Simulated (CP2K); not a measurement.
# Pyrrole: bond lengths and angles

Pyrrole (C₄H₅N), its geometry optimised with PBE in CP2K. Hydrogen atoms carry no label.

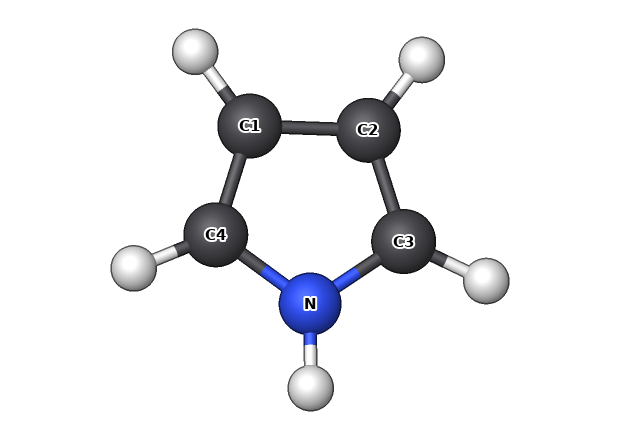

All atoms other than hydrogen lie in one plane, to within 0.01 Å. Among the bonds without hydrogen the shortest is a C–N bond with 1.378 Å, the longest a C–C bond with 1.426 Å.

```
 bond  length (Å)
C1–C2       1.426
C1–C4       1.384
C2–C3       1.384
 C3–N       1.378
 N–C4       1.378
```

```
   angle  degrees
C2–C1–C4    107.5
C1–C2–C3    107.5
 C2–C3–N    107.4
 C3–N–C4    110.1
 C1–C4–N    107.4
```

Measured cost: 50 s on 4 threads of Arm Neoverse V1, shared host (CP2K, relaxation, PBE, C4H5N, 10 atoms, basis TZV2P-MOLOPT).
